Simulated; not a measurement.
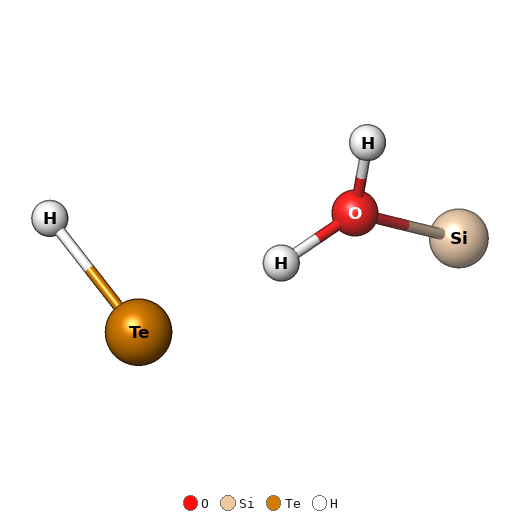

(Drawn from a calculation with the program.)

A ball-and-stick model of a molecule.

The species has charge −1 and is a spin singlet.

What does the picture show?

It has 6 atoms: 3 hydrogen, 1 oxygen, 1 silicon and 1 tellurium (H₃OSiTe⁻). Judged by distances it falls into 2 fragments: H2OSi, HTe. Coordination: 1 O trigonal planar.

Timing: the run behind this (6 atoms in its input) took 59 s (wall time) on 2 threads of Arm Neoverse V1. The host was shared, so the time is rough. The program was a development build.
